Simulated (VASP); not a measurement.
## Geometry relaxation of Nb2SnSe (part 1 of 5)

The run: geometry relaxation of Nb2SnSe (P4/mmm, 4 atoms in the cell). Method and program: Kohn-Sham DFT of a periodic cell, PBE, VASP PAW PBE potentials, recommended, no spin polarisation (VASP 6.6.1).

The structure was built on a prototype by a generator; it need not be a known phase.

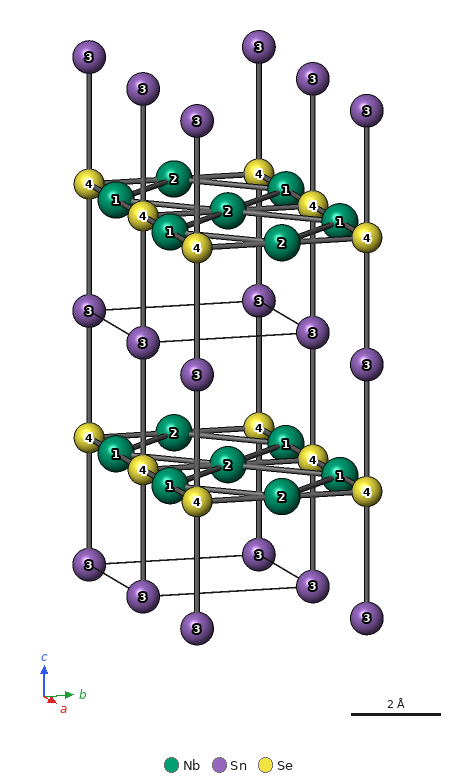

Fig. 1: The input geometry (ball-and-stick view of the cell of the calculation, repeated 2 × 1 × 2, seen slightly off an axis; atoms are numbered from 1 in the order of the input). Near neighbours in the crystal (not all of them lie inside the picture): Nb has 4 Nb at 2.85 Å and 2 Se at 2.02 Å; Sn has 2 Se at 2.93 Å; Se has 4 Nb at 2.02 Å and 2 Sn at 2.93 Å.

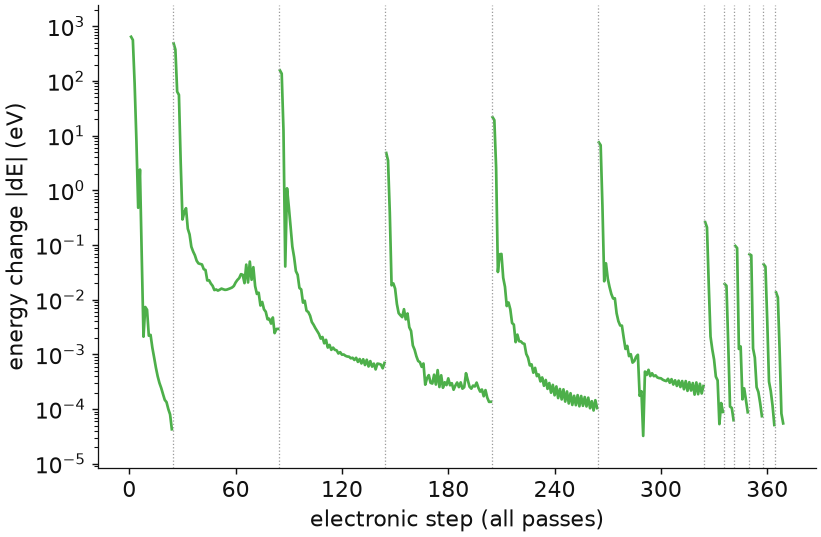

Fig. 2: Convergence of the self-consistent field: energy change |dE| against the electronic step. Each stretch between dotted lines is the SCF of one geometry step of a relaxation. The 12 ionic steps take 5 to 60 electronic steps each. The density is held fixed in the first few steps, and dE rises again when its update begins.

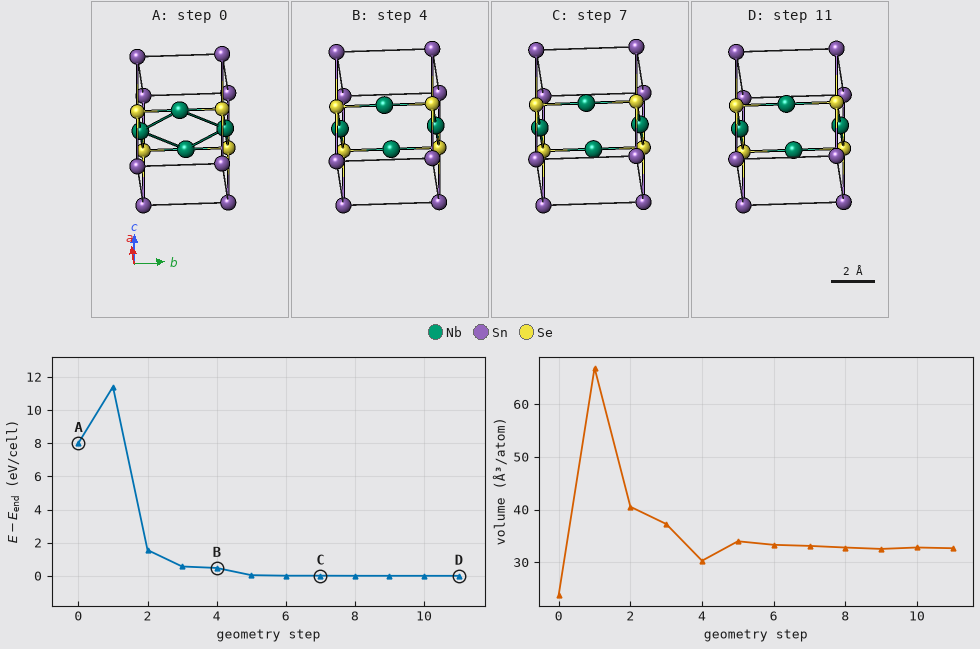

Fig. 3: Frames of the relaxation (ball-and-stick view of the cell of the calculation, seen at an oblique angle) above the curves, on which the letters mark them (steps are counted from 0).

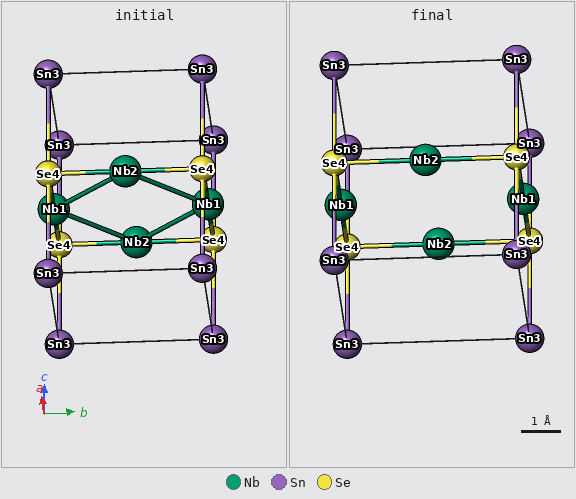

Fig. 4: Before (left) and after (right) the relaxation, at one scale (ball-and-stick view of the cell of the calculation, seen at an oblique angle). No atom moves by more than 0.005 Å relative to the cell. The drawn cell changes as follows: a = b 4.035 → 4.774 Å (+18.3 %), c 5.856 → 5.732 Å (−2.1 %); the volume changes by +37.0 %. Among the contacts that change: Nb1–Nb2 2.854 → 3.376 Å, Nb1–Se4 2.018 → 2.387 Å, Sn3–Se4 2.928 → 2.866 Å. The space group stays P4/mmm (No. 123). After 11 geometry steps the energy has fallen by 8.006 eV per cell of the calculation. All forces vanish by symmetry, so only the cell relaxes. (Atoms are counted from 1 in the order of the input.)

These pictures come from the run below.

INCAR:
```
PREC = Normal ; ENCUT = 520
EDIFF = 1E-4 ; ISMEAR = 0
SIGMA = 0.15 ; LREAL = False
LASPH = True ; NELM = 60
ALGO = Fast ; ISIF = 3
LWAVE = False ; LCHARG = False
GGA = PE ; IBRION = 2
NSW = 24 ; EDIFFG = -0.08
```

KPOINTS:
```
Automatic mesh
0
Gamma
  4 4 3
```

POSCAR:
```
Nb2SnSe
1.0
    4.0354660600      0.0000000000      0.0000000000
    0.0000000000      4.0354660600      0.0000000000
    0.0000000000      0.0000000000      5.8556116500
Nb Sn Se
2 1 1
Direct
    0.5000000000      0.0000000000      0.5000000000
    0.0000000000      0.5000000000      0.5000000000
    0.0000000000      0.0000000000      0.0000000000
    0.0000000000      0.0000000000      0.5000000000
```

Command:
```bash
cat potpaw_PBE.64/Nb_sv/POTCAR potpaw_PBE.64/Sn_d/POTCAR potpaw_PBE.64/Se/POTCAR > POTCAR
mpirun -np 1 vasp_std > vasp.out
```

OSZICAR:
```
N       E                     dE             d eps       ncg     rms          rms(c)
DAV:   1     0.642971502272E+03    0.64297E+03   -0.23708E+04   651   0.204E+03
DAV:   2     0.809823726632E+02   -0.56199E+03   -0.55194E+03   656   0.670E+02
DAV:   3    -0.826059587133E+01   -0.89243E+02   -0.85925E+02  1068   0.226E+02
DAV:   4    -0.164742719312E+02   -0.82137E+01   -0.79311E+01  1136   0.565E+01
DAV:   5    -0.169544067186E+02   -0.48013E+00   -0.46632E+00  1136   0.112E+01    0.217E+01
RMM:   6    -0.145558999815E+02    0.23985E+01   -0.48856E+00   846   0.116E+01    0.104E+01
RMM:   7    -0.144907671314E+02    0.65133E-01   -0.32376E+00   883   0.841E+00    0.320E+00
RMM:   8    -0.144928745529E+02   -0.21074E-02   -0.41239E-01   945   0.366E+00    0.140E+00
RMM:   9    -0.145002282422E+02   -0.73537E-02   -0.16148E-01  1010   0.213E+00    0.322E-01
RMM:  10    -0.145067833018E+02   -0.65551E-02   -0.72456E-02  1015   0.116E+00    0.217E-01
RMM:  11    -0.145089851434E+02   -0.22018E-02   -0.26947E-02   972   0.813E-01    0.494E-02
RMM:  12    -0.145112594915E+02   -0.22743E-02   -0.23654E-02   846   0.574E-01    0.877E-02
RMM:  13    -0.145125870093E+02   -0.13275E-02   -0.13991E-02   759   0.435E-01    0.126E-01
RMM:  14    -0.145134662992E+02   -0.87929E-03   -0.95738E-03   699   0.354E-01    0.156E-01
RMM:  15    -0.145140390004E+02   -0.57270E-03   -0.61741E-03   657   0.300E-01    0.184E-01
RMM:  16    -0.145144378049E+02   -0.39880E-03   -0.46698E-03   646   0.271E-01    0.184E-01
RMM:  17    -0.145147386153E+02   -0.30081E-03   -0.35679E-03   608   0.234E-01    0.180E-01
RMM:  18    -0.145149820015E+02   -0.24339E-03   -0.27705E-03   580   0.205E-01    0.180E-01
RMM:  19    -0.145151704315E+02   -0.18843E-03   -0.20440E-03   541   0.180E-01    0.194E-01
RMM:  20    -0.145153178652E+02   -0.14743E-03   -0.17483E-03   555   0.164E-01    0.195E-01
RMM:  21    -0.145154518299E+02   -0.13396E-03   -0.14406E-03   453   0.150E-01    0.204E-01
RMM:  22    -0.145155520297E+02   -0.10020E-03   -0.11323E-03   431   0.134E-01    0.210E-01
RMM:  23    -0.145156320111E+02   -0.79981E-04   -0.10217E-03   524   0.132E-01    0.205E-01
RMM:  24    -0.145156747534E+02   -0.42742E-04   -0.82491E-04   508   0.133E-01
   1 F= -.14515675E+02 E0= -.14508105E+02  d E =-.145157E+02
       N       E                     dE             d eps       ncg     rms          rms(c)
DAV:   1    -0.501504608674E+03   -0.48699E+03   -0.15633E+04   790   0.126E+03    0.457E+02
RMM:   2    -0.124828240961E+03    0.37668E+03   -0.88449E+02   768   0.272E+02    0.161E+02
RMM:   3    -0.609368771883E+02    0.63891E+02   -0.29440E+02   881   0.132E+02    0.142E+02
RMM:   4    -0.521642033627E+01    0.55720E+02   -0.26229E+02   871   0.110E+02    0.251E+01
RMM:   5    -0.841269548910E+01   -0.31963E+01   -0.55933E+01   920   0.362E+01    0.124E+01
RMM:   6    -0.870573675263E+01   -0.29304E+00   -0.14772E+01   968   0.154E+01    0.533E+00
RMM:   7    -0.910172528497E+01   -0.39599E+00   -0.62251E+00   955   0.940E+00    0.203E+00
RMM:   8    -0.957313047202E+01   -0.47141E+00   -0.39163E+00   987   0.664E+00    0.277E+00
RMM:   9    -0.977245041973E+01   -0.19932E+00   -0.19176E+00  1003   0.479E+00    0.764E-01
RMM:  10    -0.992914545519E+01   -0.15670E+00   -0.14304E+00  1040   0.380E+00    0.101E+00
RMM:  11    -0.100222907712E+02   -0.93145E-01   -0.90890E-01  1020   0.282E+00    0.394E-01
RMM:  12    -0.100984907136E+02   -0.76200E-01   -0.78420E-01  1030   0.246E+00    0.313E-01
RMM:  13    -0.101635708610E+02   -0.65080E-01   -0.66419E-01  1033   0.221E+00    0.185E-01
RMM:  14    -0.102152983992E+02   -0.51728E-01   -0.53018E-01   983   0.200E+00    0.119E-01
RMM:  15    -0.102614651507E+02   -0.46167E-01   -0.46699E-01   950   0.180E+00    0.107E-01
RMM:  16    -0.103065746643E+02   -0.45110E-01   -0.44903E-01   873   0.167E+00    0.190E-01
RMM:  17    -0.103506739685E+02   -0.44099E-01   -0.44778E-01   873   0.155E+00    0.267E-01
RMM:  18    -0.103868873585E+02   -0.36213E-01   -0.37055E-01   807   0.145E+00    0.351E-01
RMM:  19    -0.104217748608E+02   -0.34888E-01   -0.36160E-01   850   0.138E+00    0.445E-01
RMM:  20    -0.104442355024E+02   -0.22461E-01   -0.24190E-01   791   0.130E+00    0.516E-01
RMM:  21    -0.104669230846E+02   -0.22688E-01   -0.24562E-01   792   0.124E+00    0.592E-01
RMM:  22    -0.104866994925E+02   -0.19776E-01   -0.21028E-01   821   0.120E+00    0.674E-01
RMM:  23    -0.105046568913E+02   -0.17957E-01   -0.20318E-01   777   0.114E+00    0.723E-01
RMM:  24    -0.105196800516E+02   -0.15023E-01   -0.17086E-01   768   0.109E+00    0.787E-01
RMM:  25    -0.105350654367E+02   -0.15385E-01   -0.16985E-01   772   0.105E+00    0.858E-01
RMM:  26    -0.105497660053E+02   -0.14701E-01   -0.16558E-01   755   0.102E+00    0.927E-01
RMM:  27    -0.105650107483E+02   -0.15245E-01   -0.16162E-01   756   0.988E-01    0.100E+00
RMM:  28    -0.105809822595E+02   -0.15972E-01   -0.16899E-01   743   0.958E-01    0.107E+00
RMM:  29    -0.105965182536E+02   -0.15536E-01   -0.15784E-01   743   0.940E-01    0.114E+00
RMM:  30    -0.106116726665E+02   -0.15154E-01   -0.15740E-01   714   0.918E-01    0.119E+00
RMM:  31    -0.106269668750E+02   -0.15294E-01   -0.15806E-01   736   0.905E-01    0.125E+00
RMM:  32    -0.106426830150E+02   -0.15716E-01   -0.16229E-01   695   0.889E-01    0.129E+00
RMM:  33    -0.106588598702E+02   -0.16177E-01   -0.17037E-01   699   0.873E-01    0.135E+00
RMM:  34    -0.106756006987E+02   -0.16741E-01   -0.18126E-01   703   0.855E-01    0.139E+00
RMM:  35    -0.106934353555E+02   -0.17835E-01   -0.19104E-01   702   0.838E-01    0.143E+00
RMM:  36    -0.107141207418E+02   -0.20685E-01   -0.21998E-01   690   0.824E-01    0.147E+00
RMM:  37    -0.107371147305E+02   -0.22994E-01   -0.24361E-01   687   0.812E-01    0.151E+00
RMM:  38    -0.107619280224E+02   -0.24813E-01   -0.27190E-01   685   0.801E-01    0.155E+00
RMM:  39    -0.107912576465E+02   -0.29330E-01   -0.32365E-01   693   0.790E-01    0.158E+00
RMM:  40    -0.108198417601E+02   -0.28584E-01   -0.32191E-01   686   0.775E-01    0.161E+00
RMM:  41    -0.108399470492E+02   -0.20105E-01   -0.22308E-01   663   0.751E-01    0.164E+00
RMM:  42    -0.108838077429E+02   -0.43861E-01   -0.46257E-01   671   0.736E-01    0.167E+00
RMM:  43    -0.109044789767E+02   -0.20671E-01   -0.24257E-01   708   0.713E-01    0.171E+00
RMM:  44    -0.109542903598E+02   -0.49811E-01   -0.53209E-01   652   0.697E-01    0.175E+00
RMM:  45    -0.109774514199E+02   -0.23161E-01   -0.28631E-01   686   0.674E-01    0.179E+00
RMM:  46    -0.110168278455E+02   -0.39376E-01   -0.42459E-01   637   0.645E-01    0.183E+00
RMM:  47    -0.110345589422E+02   -0.17731E-01   -0.21652E-01   663   0.623E-01    0.187E+00
RMM:  48    -0.110473199761E+02   -0.12761E-01   -0.15518E-01   621   0.595E-01    0.190E+00
RMM:  49    -0.110607524465E+02   -0.13432E-01   -0.15557E-01   574   0.572E-01    0.193E+00
RMM:  50    -0.110685933262E+02   -0.78409E-02   -0.10428E-01   621   0.548E-01    0.195E+00
RMM:  51    -0.110777056024E+02   -0.91123E-02   -0.10278E-01   570   0.526E-01    0.197E+00
RMM:  52    -0.110843715196E+02   -0.66659E-02   -0.74463E-02   675   0.510E-01    0.199E+00
RMM:  53    -0.110904039199E+02   -0.60324E-02   -0.72977E-02   548   0.490E-01    0.201E+00
RMM:  54    -0.110947921356E+02   -0.43882E-02   -0.53993E-02   584   0.477E-01    0.202E+00
RMM:  55    -0.110992787271E+02   -0.44866E-02   -0.53969E-02   544   0.463E-01    0.204E+00
RMM:  56    -0.111029411882E+02   -0.36625E-02   -0.41826E-02   576   0.452E-01    0.205E+00
RMM:  57    -0.111076740217E+02   -0.47328E-02   -0.41457E-02   629   0.448E-01    0.207E+00
RMM:  58    -0.111101255036E+02   -0.24515E-02   -0.33552E-02   677   0.436E-01    0.207E+00
RMM:  59    -0.111130424468E+02   -0.29169E-02   -0.33036E-02   545   0.419E-01    0.208E+00
RMM:  60    -0.111159737498E+02   -0.29313E-02   -0.28228E-02   652   0.417E-01
   2 F= -.11115974E+02 E0= -.11000874E+02  d E =0.339970E+01
       N       E                     dE             d eps       ncg     rms          rms(c)
DAV:   1    -0.167372840106E+03   -0.15626E+03   -0.37965E+03   790   0.536E+02    0.862E+01
RMM:   2    -0.312409826711E+02    0.13613E+03   -0.48959E+02   810   0.247E+02    0.313E+01
RMM:   3    -0.187755168107E+02    0.12465E+02   -0.17510E+02   805   0.111E+02    0.209E+01
RMM:   4    -0.188159695767E+02   -0.40453E-01   -0.47305E+01   886   0.421E+01    0.132E+01
RMM:   5    -0.199071462081E+02   -0.10912E+01   -0.13669E+01   943   0.217E+01    0.580E+00
RMM:   6    -0.204100950517E+02   -0.50295E+00   -0.46975E+00   961   0.128E+01    0.287E+00
RMM:   7    -0.206291860904E+02   -0.21909E+00   -0.17900E+00  1008   0.682E+00    0.120E+00
RMM:   8    -0.207224848496E+02   -0.93299E-01   -0.84661E-01  1030   0.426E+00    0.694E-01
RMM:   9    -0.207826226408E+02   -0.60138E-01   -0.57187E-01  1087   0.315E+00    0.222E-01
RMM:  10    -0.208159904938E+02   -0.33368E-01   -0.33857E-01  1064   0.230E+00    0.210E-01
RMM:  11    -0.208445581611E+02   -0.28568E-01   -0.29140E-01  1047   0.180E+00    0.130E-01
RMM:  12    -0.208609407892E+02   -0.16383E-01   -0.16830E-01   963   0.147E+00    0.154E-01
RMM:  13    -0.208764179085E+02   -0.15477E-01   -0.15992E-01   846   0.126E+00    0.115E-01
RMM:  14    -0.208852776433E+02   -0.88597E-02   -0.93571E-02   812   0.108E+00    0.241E-01
RMM:  15    -0.208948480348E+02   -0.95704E-02   -0.10007E-01   806   0.977E-01    0.213E-01
RMM:  16    -0.209011512555E+02   -0.63032E-02   -0.68619E-02   778   0.886E-01    0.172E-01
RMM:  17    -0.209071102619E+02   -0.59590E-02   -0.63970E-02   750   0.786E-01    0.185E-01
RMM:  18    -0.209122335687E+02   -0.51233E-02   -0.55465E-02   736   0.703E-01    0.231E-01
RMM:  19    -0.209161443689E+02   -0.39108E-02   -0.43138E-02   720   0.644E-01    0.259E-01
RMM:  20    -0.209196259467E+02   -0.34816E-02   -0.39521E-02   730   0.616E-01    0.219E-01
RMM:  21    -0.209226506301E+02   -0.30247E-02   -0.34298E-02   695   0.565E-01    0.219E-01
RMM:  22    -0.209253312160E+02   -0.26806E-02   -0.30719E-02   684   0.531E-01    0.230E-01
RMM:  23    -0.209276988688E+02   -0.23677E-02   -0.27609E-02   654   0.502E-01    0.214E-01
RMM:  24    -0.209296485485E+02   -0.19497E-02   -0.23162E-02   622   0.477E-01    0.233E-01
RMM:  25    -0.209317295764E+02   -0.20810E-02   -0.24510E-02   603   0.463E-01    0.214E-01
RMM:  26    -0.209333239748E+02   -0.15944E-02   -0.19388E-02   554   0.445E-01    0.232E-01
RMM:  27    -0.209351737645E+02   -0.18498E-02   -0.21992E-02   503   0.429E-01    0.239E-01
RMM:  28    -0.209365076519E+02   -0.13339E-02   -0.16850E-02   556   0.423E-01    0.228E-01
RMM:  29    -0.209379988108E+02   -0.14912E-02   -0.18519E-02   545   0.414E-01    0.210E-01
RMM:  30    -0.209392106127E+02   -0.12118E-02   -0.15759E-02   569   0.420E-01    0.177E-01
RMM:  31    -0.209405405036E+02   -0.13299E-02   -0.16654E-02   520   0.402E-01    0.173E-01
RMM:  32    -0.209417516361E+02   -0.12111E-02   -0.15334E-02   462   0.387E-01    0.193E-01
RMM:  33    -0.209429390220E+02   -0.11874E-02   -0.15242E-02   435   0.379E-01    0.185E-01
RMM:  34    -0.209439789310E+02   -0.10399E-02   -0.13648E-02   433   0.371E-01    0.193E-01
RMM:  35    -0.209450783335E+02   -0.10994E-02   -0.14234E-02   477   0.371E-01    0.181E-01
RMM:  36    -0.209460670597E+02   -0.98873E-03   -0.13092E-02   434   0.364E-01    0.189E-01
RMM:  37    -0.209470636522E+02   -0.99659E-03   -0.13106E-02   386   0.358E-01    0.192E-01
RMM:  38    -0.209480060830E+02   -0.94243E-03   -0.12570E-02   391   0.350E-01    0.196E-01
RMM:  39    -0.209489216218E+02   -0.91554E-03   -0.12368E-02   380   0.350E-01    0.192E-01
RMM:  40    -0.209498302814E+02   -0.90866E-03   -0.12128E-02   396   0.347E-01    0.203E-01
RMM:  41    -0.209506792418E+02   -0.84896E-03   -0.11611E-02   359   0.343E-01    0.200E-01
RMM:  42    -0.209515472867E+02   -0.86804E-03   -0.11751E-02   370   0.338E-01    0.203E-01
RMM:  43    -0.209523396317E+02   -0.79234E-03   -0.10890E-02   426   0.341E-01    0.208E-01
RMM:  44    -0.209532064622E+02   -0.86683E-03   -0.11608E-02   432   0.334E-01    0.213E-01
RMM:  45    -0.209539363367E+02   -0.72987E-03   -0.10318E-02   400   0.333E-01    0.211E-01
RMM:  46    -0.209547603061E+02   -0.82397E-03   -0.11263E-02   371   0.327E-01    0.213E-01
RMM:  47    -0.209554429829E+02   -0.68268E-03   -0.98510E-03   396   0.329E-01    0.212E-01
RMM:  48    -0.209562595902E+02   -0.81661E-03   -0.11085E-02   367   0.323E-01    0.224E-01
RMM:  49    -0.209568993041E+02   -0.63971E-03   -0.94187E-03   330   0.320E-01    0.216E-01
RMM:  50    -0.209576981037E+02   -0.79880E-03   -0.10865E-02   384   0.319E-01    0.218E-01
```

The PBE cell relaxation behind this (4 atoms in its input) needed 5 min of wall time on one MPI rank of Intel Xeon Platinum 8488C (Sapphire Rapids). The host was shared with other jobs, which can slow a run.
